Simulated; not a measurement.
**CuSe2 (1T sheet): how robust is the cRPA U?**

Aim: hold the target of a cRPA run on CuSe2 (1T sheet) and move one thing at a time.

Main program and level: unnamed code; constrained RPA on PBE, plane waves, PAW.

## 1. Set-up

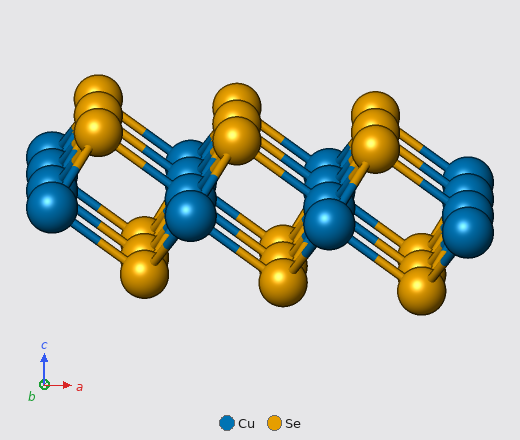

The cell as given, nearly edge on (copper blue, selenium orange). 3×3×1 cells are drawn. Some periodic images of atoms are drawn too.

The cell holds 3 atoms: 1 Cu and 2 Se. Cell: a = 3.451 Å, b = 3.451 Å, c = 29.782 Å, α = 90.0°, β = 90.0°, γ = 120.0°. Vacuum lies along c.

The structure was relaxed with PBE. The structure was generated from a model, not taken from a measurement. The runs that relaxed it are not among those shown. The program's search for lower electronic states was switched off, so nothing shows that the state found is the lowest. The default PAW set here is soft_2. Its files were made with PBE. The Coulomb interaction is cut off across the vacuum.

## 2. Base: Cu d + anion p, bands v10 to c1, 6×6×1 mesh, medium accuracy

Constrained RPA screens the interaction with every transition except those inside the target bands, which a later many-body model would treat itself.

The input, input.yaml:

```yaml
crystal:
  lattice:
    - [-2.44019308, 2.44019308, 0.0]
    - [0.0, -2.44019308, 2.44019308]
    - [17.19467229, 17.19467229, 17.19467229]
  atoms:
    - { symbol: Cu, position: [0.0, 0.0, 0.3188334172] }
    - { symbol: Se, position: [0.3333333333, 0.6666666667, 0.3674061846] }
    - { symbol: Se, position: [0.6666666667, 0.3333333333, 0.2702606498] }
  periodic: [true, true, false]
kpoints:
  mp_grid: { grid: [9, 9, 1] }
hamiltonian:
  xc: pbe
scf:
  occupations: { method: gaussian, width: 0.08 }
  n_extra_bands: 19
  max_iter: 150
  lower_state_search: "off"
output:
  crpa:
    kmesh: [6, 6, 1]
    target_bands: [v10, c1]
    projections: [{ species: Cu, l: d, shell: 3 }, { species: Se, l: p, shell: 4 }]
  local_orbitals:
    kmesh: [12, 12, 1]
    orbitals: [{ species: Cu, l: d, shell: 3 }, { species: Se, l: p, shell: 4 }]
    window: { bands: [v10, c1] }
    seedname: lo
```

Started as:

```sh
> dft run input.yaml --threads 8 --pin off --max-ram 14745MiB --backend cpu --events-out ev --progress --plain --runs-dir out
```

Numbers of over 12 decimals in the logs are rounded to 6 here.

The program printed:

```text
scf.n_extra_bands = 19 over 26 filled bands (N_el = 51.0): the run solves 45 bands
Engine: dft, aarch64-unknown-linux-gnu
Pseudopotentials: kind: paw
Pseudopotential: Cu, paw, valence charge 19, recommended cutoff 420 eV (normal), Cu.paw
Pseudopotential: Se, paw, valence charge 16, recommended cutoff 420 eV (normal), Se.paw
Functional definition: PBE
  parameter kappa = 0.804
  parameter beta = 0.066725
  exchange = pbe_x(kappa = kappa, mu = beta*pi^2/3)
  correlation = pbe_c(beta = beta)
Crystal: 3 atoms, lattice volume = 307.159 Å³
Basis set: ecut = 420 eV, 5943 PW (Γ)
Bands: 45, of which v1, the nominal top of the filled ones, is band 26 counted from 1 (25 counted from 0)
Symmetry: 12 space group operations
Space group: P-3m1 (ITA 164), of the structure as read, at distance tolerance 6.7e-5 Å
k-points: 12 of 81
Non-local potential: Cu, projectors of the file, l = 0: 3, l = 1: 2, l = 2: 3, l = 3: 1
Non-local potential: Se, projectors of the file, l = 0: 2, l = 1: 2, l = 2: 3, l = 3: 1
PAW form: soft (Blöchl's): semilocal exchange-correlation on the pseudo side does not see the compensation charge
PAW one-centre angular grid: Cu, 590 points (default); XC on 64 Gauss nodes
PAW one-centre angular grid: Se, 590 points (default); XC on 64 Gauss nodes
Initial density: superposition of atomic densities (neutral atoms: chi_scale 0, normalization atom), corrected by the library's trained network
Initial wavefunctions: pseudopotential atomic-orbital guess
Functional: x = pbe(κ = 0.804, μ = 0.219515), c = pbe(β = 0.066725)
SCF iter   1: F=—  HF=-17562.851815 eV  |F-HF|=—  |Δ(HF+E_count)|=         —  Δρ=1.95e-3  dr2=1.19e-2  ethr=1.77e-3  ⟨swp⟩=10.6  Hψ=3327  notcnv=0  defer=98
preconditioner: auto → LDOS  [metal: Δε(μ)=0.016 eV  Ē_g=13.576 eV  σ=0.080 eV  W_gap=0.11  n_scr=18 (ndim 8)  ℏωp=10.2 eV  f_vac=0.777  D(μ)=3.79/eV (n_scr^D=14)  β→1.0]
SCF iter   2: F=—  HF=-17562.845318 eV  |F-HF|=—  |Δ(HF+E_count)|=   6.50e-3  Δρ=1.36e-3  dr2=6.33e-3  ethr=2.33e-5  ⟨swp⟩=3.3  Hψ=1076  notcnv=0  defer=164
SCF iter   3: F=—  HF=-17562.844624 eV  |F-HF|=—  |Δ(HF+E_count)|=   6.95e-4  Δρ=7.51e-4  dr2=2.04e-3  ethr=1.24e-5  ⟨swp⟩=2.0  Hψ=518  notcnv=0  defer=164
SCF iter   4: F=—  HF=-17562.844805 eV  |F-HF|=—  |Δ(HF+E_count)|=   1.82e-4  Δρ=3.65e-4  dr2=3.76e-4  ethr=4.00e-6  ⟨swp⟩=2.1  Hψ=538  notcnv=0  defer=164
SCF iter   5: F=—  HF=-17562.844807 eV  |F-HF|=—  |Δ(HF+E_count)|=   2.00e-6  Δρ=6.90e-5  dr2=2.05e-5  ethr=7.36e-7  ⟨swp⟩=3.5  Hψ=796  notcnv=0  defer=164
SCF iter   6: F=—  HF=-17562.844854 eV  |F-HF|=—  |Δ(HF+E_count)|=   4.66e-5  Δρ=8.75e-5  dr2=1.81e-5  ethr=4.02e-8  ⟨swp⟩=2.2  Hψ=821  notcnv=0  defer=164
[...]
Free energy (F): -17562.844858 eV
Harris-Foulkes:  -17562.844858 eV  (|F-HF|=9.24e-8)
Internal energy: -17562.832649 eV  (E = F + TS)
E sigma→0 (E₀):  -17562.838754 eV
Entropy (-TS):   -0.012209 eV (-4.070 meV/atom)
Fermi energy:    -5.420328 eV
--- Per-component energies (eV) ---
  E_band       = -1994.324230
  E_kinetic    = 532.463621
  E_local      = -147061.093630  (includes V_loc(G=0)·N_el)
  E_nonlocal   = -803.900935
  E_hartree    = 72828.159703
  E_xc         = -296.283928
  E_vxc        = -309.655512  (∫ρ·V_xc dr)
  E_paw        = -5482.459913  (= ΣΔE_a)
  E_vpaw       = -8.462166  (= ΣTr[D̂ρ^β])
  E_aug_tail   = -0.000904  (compensation charges beyond the density's cutoff)
  E_ewald      = 62720.283338
  E_smearing   = -0.012209  (= −TS)
  E_closure    = 0.000000  (closes the sum)
  Σ components = -17562.844858   (vs F -17562.844858, Δ=0.00e0)
--- Band table (eV; the first three rows and the last of 12) ---
  k-point 0: bands = [... 22 lower, -6.7863, -4.9026, -4.9026, -4.0800, -4.0800, -1.0004, -0.3838, 0.3418, ... 15 higher]
  k-point 1: bands = [... 22 lower, -6.6085, -5.7690, -5.1677, -4.8529, -4.1646, -0.6602, -0.2071, 0.6163, ... 15 higher]
  k-point 2: bands = [... 22 lower, -7.1251, -6.5250, -5.8088, -5.7788, -4.3470, -0.0223, 0.1819, 0.5165, ... 15 higher]
  k-point 11: bands = [... 22 lower, -8.5424, -7.8216, -7.8216, -5.5898, -5.5898, -0.4156, 1.7850, 1.7850, ... 15 higher]
  the weakly bound empty levels are not read free of the cell's end (no_gap_told)
--- cRPA (band scheme, projected local orbitals): target bands 17..27 (1-based), 11 Wannier function(s), 6×6×1 mesh, 54 bands' worth read of 59 solved, ecut_chi 136.0 eV, v(q+G=0) probe_charge, pair densities all_electron ---
  bands read: the sum over 54 bands ends inside a degenerate multiplet in 2 slots, whose members it reads at an even weight; the widest, k=14: bands 54 to 55 (counted from 1) at 1/2 each
  χ-basis size per q: N_G = 1095..1143
  window electrons = 19.0000, filled by tetrahedron_uncorrected; constrained ε̄⁻¹(q = 0, 0) head = 0.776243; min gauge Gram eig = 0.6509
  Kanamori averages over each shell's own Wannier functions (sites counted from 0, functions from 1):
  Each shell's averages of U are screened by what lies outside the whole window alone: parameters of one model of all the shells.
    Site 0, 3D, 5 of 5 d orbitals (Wannier functions 1, 2, 3, 4, 5; wannier90's mr 1, 2, 3, 4, 5):
      screened: U = 9.8013 eV, U' = 8.2156 eV, J = 0.7929 eV
      screened, to within: U = 1.6e-2 eV, U' = 1.6e-2 eV, J = 1.4e-3 eV
      bare: V = 27.4467 eV, V' = 25.5400 eV, J = 0.9509 eV
    Site 1, 4P, 3 of 3 p orbitals (Wannier functions 6, 7, 8; wannier90's mr 1, 2, 3):
      screened: U = 5.6203 eV, U' = 4.7301 eV, J = 0.3997 eV
      screened, to within: U = 1.3e-2 eV, U' = 1.3e-2 eV, J = 7.4e-4 eV
      bare: V = 11.2036 eV, V' = 9.8477 eV, J = 0.6010 eV
    Site 2, 4P, 3 of 3 p orbitals (Wannier functions 9, 10, 11; wannier90's mr 1, 2, 3):
      screened: U = 5.6203 eV, U' = 4.7301 eV, J = 0.3997 eV
      screened, to within: U = 1.3e-2 eV, U' = 1.3e-2 eV, J = 7.4e-4 eV
      bare: V = 11.2036 eV, V' = 9.8477 eV, J = 0.6010 eV
  Hermiticity witness max|P − P†| over intra, direct and exchange elements: 1.95e-14 eV (screened), 3.55e-15 eV (bare)
  Reality witness max|Im| over intra, direct and exchange elements: 2.22e-11 eV (screened), 2.94e-12 eV (bare)
[key lines of the parts left out:]
SCF converged after 9 iterations
```

Wall time 9.5 min (8 threads of Arm Neoverse V2, shared host); peak memory 3.2 GiB.

Numbers from this step:

- U: 9.801 eV
- U prime (inter-orbital): 8.216 eV
- J: 0.7929 eV
- bare V: 27.45 eV
- bare J: 0.9509 eV
- stated bound on U: 0.01595 eV
- U over bare V: 0.3571
- electrons in the window: 19.00
- head of the constrained inverse dielectric matrix: 0.7762
- least eigenvalue of the projection's overlap: 0.6509
- target functions: 11
- bands in the sums: 54
- r.m.s. miss of the model bands: 2.24e-4 eV
- width of the target bands: 7.327 eV
- weight of the projected orbitals in the window: 0.9568

On the Cu d shell, screening brings the on-site interaction from 27.4 eV down to U = 9.80 eV.

## 3. Changed: 3×3×1 mesh

input.yaml, the sections that differ from step 2:

```yaml
output:
  crpa:
    kmesh: [3, 3, 1]
    target_bands: [v10, c1]
    projections: [{ species: Cu, l: d, shell: 3 }, { species: Se, l: p, shell: 4 }]
# crystal, kpoints, hamiltonian, scf: as in step 2
```

The program printed:

```text
[...]
Crystal: 3 atoms, lattice volume = 307.159 Å³
Basis set: ecut = 420 eV, 5943 PW (Γ)
Bands: 45, of which v1, the nominal top of the filled ones, is band 26 counted from 1 (25 counted from 0)
[... 1 set-up line as in the run before ...]
[...]
k-points: 12 of 81
[...]
SCF iter   1: F=—  HF=-17562.851815 eV  |F-HF|=—  |Δ(HF+E_count)|=         —  Δρ=1.95e-3  dr2=1.19e-2  ethr=1.77e-3  ⟨swp⟩=10.6  Hψ=3327  notcnv=0  defer=98
[...]
SCF iter   9: F=-17562.844858 eV  HF=-17562.844858 eV  |F-HF|=9.24e-8  |Δ(HF+E_count)|=   3.85e-8  Δρ=6.56e-6  dr2=9.09e-8  ethr=1.96e-10  ⟨swp⟩=20.1  Hψ=3965  notcnv=0
SCF 1 converged in 9 iterations: F = -17562.844858 eV  dr2 = 9.09e-8
[...]
NSCF: frozen V_eff on 3 k-points
[...]
cRPA screening: q 1/9
cRPA screening: q 2/9
cRPA screening: q 6/9 (q-point 5)
cRPA screening: q 8/9 (q-point 6)
SCF converged after 9 iterations
[...]
k-point 2: bands = [... 22 lower, -7.1251, -6.5250, -5.8088, -5.7788, -4.3470, -0.0223, 0.1819, 0.5165, ... 15 higher]
  k-point 11: bands = [... 22 lower, -8.5424, -7.8216, -7.8216, -5.5898, -5.5898, -0.4156, 1.7850, 1.7850, ... 15 higher]
  the weakly bound empty levels are not read free of the cell's end (no_gap_told)
[...]
χ-basis size per q: N_G = 1095..1143
[...]
screened: U = 9.4567 eV, U' = 7.8713 eV, J = 0.7925 eV
      screened, to within: U = 1.8e-2 eV, U' = 1.8e-2 eV, J = 1.6e-3 eV
      bare: V = 27.4617 eV, V' = 25.5550 eV, J = 0.9507 eV
    Site 1, 4P, 3 of 3 p orbitals (Wannier functions 6, 7, 8; wannier90's mr 1, 2, 3):
      screened: U = 5.4802 eV, U' = 4.5705 eV, J = 0.4069 eV
      screened, to within: U = 1.3e-2 eV, U' = 1.3e-2 eV, J = 9.6e-4 eV
      bare: V = 11.4208 eV, V' = 10.0419 eV, J = 0.6098 eV
    Site 2, 4P, 3 of 3 p orbitals (Wannier functions 9, 10, 11; wannier90's mr 1, 2, 3):
      screened: U = 5.4802 eV, U' = 4.5705 eV, J = 0.4069 eV
      screened, to within: U = 1.3e-2 eV, U' = 1.3e-2 eV, J = 9.6e-4 eV
      bare: V = 11.4208 eV, V' = 10.0419 eV, J = 0.6098 eV
[...]
[key lines of the parts left out:]
Free energy (F): -17562.844858 eV
Fermi energy:    -5.420328 eV
```

Run time: 62 s. Hardware: 8 threads; peak memory 3 GiB.

This step gave:

| Quantity | Value |
| --- | --- |
| U | 9.457 eV |
| U prime (inter-orbital) | 7.871 eV |
| J | 0.7925 eV |
| bare V | 27.46 eV |
| bare J | 0.9507 eV |
| stated bound on U | 0.01720 eV |
| U over bare V | 0.3444 |
| electrons in the window | 19.00 |
| head of the constrained inverse dielectric matrix | 0.6873 |
| least eigenvalue of the projection's overlap | 0.6751 |
| target functions | 11 |
| bands in the sums | 54 |
| width of the target bands | 7.327 eV |
| weight of the projected orbitals in the window | 0.9568 |

On the Cu d shell, screening brings the on-site interaction from 27.5 eV down to U = 9.46 eV.

## 4. Changed: accuracy high

input.yaml: that of step 3 with these lines changed.

```diff
@@ -21,4 +21,5 @@
   crpa:
-    kmesh: [3, 3, 1]
+    kmesh: [6, 6, 1]
     target_bands: [v10, c1]
     projections: [{ species: Cu, l: d, shell: 3 }, { species: Se, l: p, shell: 4 }]
+    accuracy: high
```

The program printed:

```text
[...]
Crystal: 3 atoms, lattice volume = 307.159 Å³
Basis set: ecut = 420 eV, 5943 PW (Γ)
Bands: 45, of which v1, the nominal top of the filled ones, is band 26 counted from 1 (25 counted from 0)
[... 1 set-up line as in the run before ...]
[...]
k-points: 12 of 81
[...]
screened: U = 5.6204 eV, U' = 4.7302 eV, J = 0.3997 eV
      screened, to within: U = 1.5e-3 eV, U' = 1.5e-3 eV, J = 9.9e-5 eV
      bare: V = 11.2036 eV, V' = 9.8477 eV, J = 0.6010 eV
    Site 2, 4P, 3 of 3 p orbitals (Wannier functions 9, 10, 11; wannier90's mr 1, 2, 3):
      screened: U = 5.6204 eV, U' = 4.7302 eV, J = 0.3997 eV
      screened, to within: U = 1.5e-3 eV, U' = 1.5e-3 eV, J = 9.9e-5 eV
      bare: V = 11.2036 eV, V' = 9.8477 eV, J = 0.6010 eV
[...]
[key lines of the parts left out:]
SCF converged after 9 iterations
Free energy (F): -17562.844858 eV
Fermi energy:    -5.420328 eV
```

Elapsed: 11 min, on 8 threads; peak memory 3.3 GiB; 81 min of CPU time.

This step gave:

```yaml
u: 9.802 eV
u_prime_inter_orbital: 8.216 eV
j: 0.7929 eV
bare_v: 27.45 eV
bare_j: 0.9509 eV
stated_bound_on_u: 0.001984 eV
u_over_bare_v: 0.3571
electrons_in_the_window: 19.00
head_of_the_constrained_inverse_dielectric_matrix: 0.7762
least_eigenvalue_of_the_projection_s_overlap: 0.6509
target_functions: 11
bands_in_the_sums: 54
width_of_the_target_bands: 7.327 eV
weight_of_the_projected_orbitals_in_the_window: 0.9568
```

On the Cu d shell, screening brings the on-site interaction from 27.4 eV down to U = 9.80 eV.

## 5. Changed: sums over states on smooth products

input.yaml: that of step 4 with these lines changed.

```diff
@@ -24,2 +24,5 @@
     projections: [{ species: Cu, l: d, shell: 3 }, { species: Se, l: p, shell: 4 }]
-    accuracy: high
+    accuracy: sum_over_states
+    pair_densities: pseudo
+    n_empty_bands: 52
+    ecut_chi: 136
```

The program printed:

```text
[...]
Crystal: 3 atoms, lattice volume = 307.159 Å³
Basis set: ecut = 420 eV, 5943 PW (Γ)
Bands: 45, of which v1, the nominal top of the filled ones, is band 26 counted from 1 (25 counted from 0)
[... 1 set-up line as in the run before ...]
[...]
k-points: 12 of 81
[...]
screened: U = 11.7884 eV, U' = 9.9165 eV, J = 0.9329 eV
      bare: V = 27.4467 eV, V' = 25.5400 eV, J = 0.9509 eV
    Site 1, 4P, 3 of 3 p orbitals (Wannier functions 6, 7, 8; wannier90's mr 1, 2, 3):
      screened: U = 5.8666 eV, U' = 4.8164 eV, J = 0.4690 eV
      bare: V = 11.2036 eV, V' = 9.8477 eV, J = 0.6010 eV
    Site 2, 4P, 3 of 3 p orbitals (Wannier functions 9, 10, 11; wannier90's mr 1, 2, 3):
      screened: U = 5.8666 eV, U' = 4.8164 eV, J = 0.4690 eV
      bare: V = 11.2036 eV, V' = 9.8477 eV, J = 0.6010 eV
[...]
[key lines of the parts left out:]
SCF converged after 9 iterations
Free energy (F): -17562.844858 eV
Fermi energy:    -5.420328 eV
```

Run time: 24 s. Hardware: 8 threads; peak memory 1 GiB; 2.9 min of CPU time.

This variant gives U = 11.79 eV against 9.80 eV. It is a finite sum over empty states with no bound on its error and stays out of the table below.

## 6. Changed: one k-point

input.yaml: that of step 5 with these lines changed.

```diff
@@ -21,8 +21,4 @@
   crpa:
-    kmesh: [6, 6, 1]
+    kmesh: [1, 1, 1]
     target_bands: [v10, c1]
     projections: [{ species: Cu, l: d, shell: 3 }, { species: Se, l: p, shell: 4 }]
-    accuracy: sum_over_states
-    pair_densities: pseudo
-    n_empty_bands: 52
-    ecut_chi: 136
```

The program printed:

```text
[...]
Crystal: 3 atoms, lattice volume = 307.159 Å³
Basis set: ecut = 420 eV, 5943 PW (Γ)
Bands: 45, of which v1, the nominal top of the filled ones, is band 26 counted from 1 (25 counted from 0)
[... 1 set-up line as in the run before ...]
[...]
k-points: 12 of 81
[...]
screened: U = 3.4895 eV, U' = 2.4586 eV, J = 0.4513 eV
      screened, to within: U = 1.1e-2 eV, U' = 1.1e-2 eV, J = 2.0e-3 eV
      bare: V = 13.9777 eV, V' = 12.4951 eV, J = 0.7175 eV
    Site 2, 4P, 3 of 3 p orbitals (Wannier functions 9, 10, 11; wannier90's mr 1, 2, 3):
      screened: U = 3.4895 eV, U' = 2.4586 eV, J = 0.4513 eV
      screened, to within: U = 1.1e-2 eV, U' = 1.1e-2 eV, J = 2.0e-3 eV
      bare: V = 13.9777 eV, V' = 12.4951 eV, J = 0.7175 eV
[...]
[key lines of the parts left out:]
SCF converged after 9 iterations
Free energy (F): -17562.844858 eV
Fermi energy:    -5.420328 eV
```

It took 11 s on 8 threads; peak memory 2.7 GiB; 76 s of CPU time.

The run ended normally, though the input holds a fault or crude settings.

The fault put into this input: one k-point. It printed U = 6.75 eV, which is no property of the model meant.

## 7. Changed: r2SCAN

This step: constrained RPA on r2SCAN, plane waves, PAW.

input.yaml: that of step 6 with these lines changed.

```diff
@@ -13,3 +13,3 @@
 hamiltonian:
-  xc: pbe
+  xc: r2scan
 scf:
@@ -21,3 +21,3 @@
   crpa:
-    kmesh: [1, 1, 1]
+    kmesh: [6, 6, 1]
     target_bands: [v10, c1]
```

The program printed:

```text
[...]
Crystal: 3 atoms, lattice volume = 307.159 Å³
Basis set: ecut = 500 eV, 7813 PW (Γ), exchange–correlation on 108×108×900 points (64 copies of the dense FFT grid, shifted against one another)
Bands: 45, of which v1, the nominal top of the filled ones, is band 26 counted from 1 (25 counted from 0)
[... 1 set-up line as in the run before ...]
[...]
k-points: 12 of 81
[...]
screened: U = 5.9079 eV, U' = 4.9917 eV, J = 0.4118 eV
      screened, to within: U = 1.4e-2 eV, U' = 1.4e-2 eV, J = 7.7e-4 eV
      bare: V = 11.2934 eV, V' = 9.9223 eV, J = 0.6089 eV
    Site 2, 4P, 3 of 3 p orbitals (Wannier functions 9, 10, 11; wannier90's mr 1, 2, 3):
      screened: U = 5.9079 eV, U' = 4.9917 eV, J = 0.4118 eV
      screened, to within: U = 1.4e-2 eV, U' = 1.4e-2 eV, J = 7.7e-4 eV
      bare: V = 11.2934 eV, V' = 9.9223 eV, J = 0.6089 eV
[...]
[key lines of the parts left out:]
SCF converged after 9 iterations
Free energy (F): -17586.985359 eV
Fermi energy:    -5.647380 eV
```

The job ended after 20 min (8 threads; peak memory 4.1 GiB).

Numbers from this step:

```
U                                                 : 10.35 eV
U prime (inter-orbital)                           : 8.749 eV
J                                                 : 0.8041 eV
bare V                                            : 27.62 eV
bare J                                            : 0.9597 eV
stated bound on U                                 : 0.01684 eV
U over bare V                                     : 0.3749
electrons in the window                           : 19.00
head of the constrained inverse dielectric matrix : 0.7881
least eigenvalue of the projection's overlap      : 0.6642
target functions                                  : 11
bands in the sums                                 : 54
width of the target bands                         : 7.528 eV
weight of the projected orbitals in the window    : 0.9583
```

On the Cu d shell, screening brings the on-site interaction from 27.6 eV down to U = 10.35 eV.

## 8. Side by side

Times are wall times on 8 threads of Arm Neoverse V2, shared host, good to a factor of about two.

```
          run  bare V (eV)  U (eV)  J (eV)  bound on U (eV)  width (eV)     time
target window        27.45   9.801   0.793           0.0160        7.33  9.5 min
   3×3×1 mesh        27.46   9.457   0.793           0.0172        7.33     62 s
accuracy high        27.45   9.802   0.793           0.0020        7.33   11 min
       r2SCAN        27.62  10.355   0.804           0.0168        7.53   20 min
```

## 9. Results

```json
{"target window": "U 9.80 eV, J 0.79 eV", "3×3×1 mesh": "U 9.46 eV, J 0.79 eV", "accuracy high": "U 9.80 eV, J 0.79 eV", "r2SCAN": "U 10.35 eV, J 0.80 eV"}
```

**Reading.** 3×3×1 mesh moves U by −0.34 eV at 0.11 times the time. Accuracy high moves U by +0.001 eV (within the solver's bounds, for the mean over orbitals). r2SCAN moves U by +0.55 eV at 2.1 times the time. The printed bound covers the solver alone, not the mesh, and no denser mesh than the base was run. The parent state is non-magnetic and the interaction static (zero frequency); U depends on the window and the orbitals, so it belongs to this model alone. A window that holds the anion p bands defines a model with explicit ligands; its U belongs to that model and is not the U of DFT+U.

[Paths, hosts, dates, memory and timing lines, banners, echoed tables and standing remarks are left out of the program output.]

[Logs are printed without paths, hosts, clocks, repeated set-up lines and the standing remarks that a program may print on its own settings, such as how far it seeks lower states.]

[Runs of the session that timed out or met a known fault of the program may be left out.]

[Hosts, paths, dates, database ids (printed as entryN), source tags and the programs' standing remarks are cut or masked in the printed files.]
